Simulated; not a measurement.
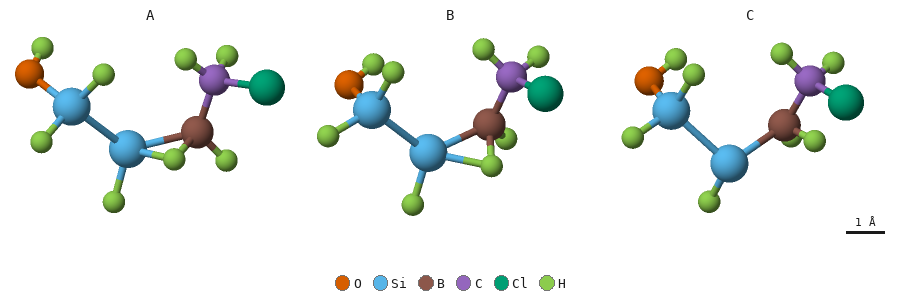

3 geometries from one relaxation of CH8BClOSi2, in shuffled order. The picture is a ball-and-stick view, seen at a tilt.

The run was meant to prepare an end point of a later path (hydrogen shift) calculation, from a guessed geometry; whether the relaxed structure still is that end point isn't judged here.

Level of theory: RKS LDA/6-31G*. Set-up: no spin polarisation; force threshold 0.02 eV/Å; at most 50 steps.

Order the frames from highest to lowest energy.

C, B, A. They are steps 0, 6, 19, at +298.1 kJ/mol, +42.5 kJ/mol relative to the last. An H atom moves most after the best rigid fit: 1.35 Å. By element the largest moves are H 1.35 Å, Si 0.93 Å, Cl 0.75 Å, O 0.69 Å, B 0.41 Å, C 0.12 Å. Some distances before and after: Cl–H 1.897 → 3.202 Å, H–Si 2.375 → 1.651 Å, B–H 1.170 → 1.421 Å, Si–Si 2.210 → 2.343 Å. Among the angles between lasting bonds that change: C–B–H 72.1° → 108.7°, Si–B–H 91.6° → 57.1°, Si–Si–B 109.3° → 120.6°. Among other motions, groups turn about B–C by about 70°. After 18 accepted moves (19 points after the start) the energy has fallen by 298.1 kJ/mol. Largest force component: 3.9 eV/Å at the start, 0.0078 eV/Å at the end. The line search rejected the trial step at point 13 of the run, counted from 0.

The LDA/6-31G* relaxation behind this (14 atoms in its input) took 33 s of wall time on 2 threads of Intel Xeon Platinum 8488C (Sapphire Rapids), with a peak memory of 0.2 GiB. The command was `dft run input.yaml --threads 2 --pin off --max-ram 3072MiB --backend cpu --events-out ev --progress --plain --runs-dir out`. The host was shared with other jobs. The program was a development build.
